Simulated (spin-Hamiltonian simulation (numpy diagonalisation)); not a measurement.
# A nitrogen-centred radical: spin levels against field

Levels of a spin Hamiltonian for a nitrogen-centred radical with the field along z. Spin S = 1/2; g = 2.0088, 2.0055 and 2.0022 along x, y and z; A⊥(¹⁴N) = 21.7 MHz and A∥(¹⁴N) = 102 MHz.

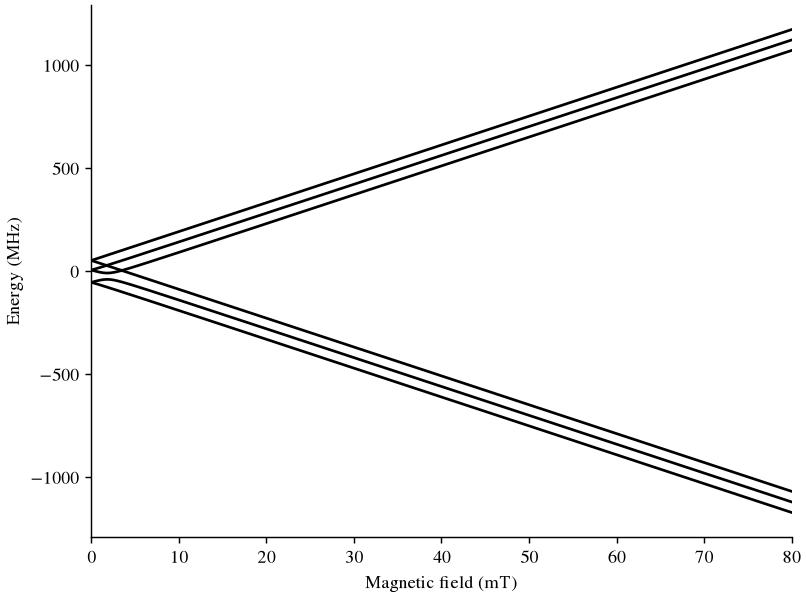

The diagram has 6 levels: 2S + 1 = 2 for the electron spin times 2I + 1 = 3 for the ¹⁴N nucleus. At zero field they fall into three groups between 0 and 106 MHz above the lowest. The splitting comes from the hyperfine coupling alone. Towards strong fields the slopes approach ±g μ_B/2h = ±14.0 GHz/T. Within each bundle neighbouring levels end up about |A|/2 = 51.0 MHz apart, with A the hyperfine coupling along z.

Unless a measurement is named, the values are calculated.
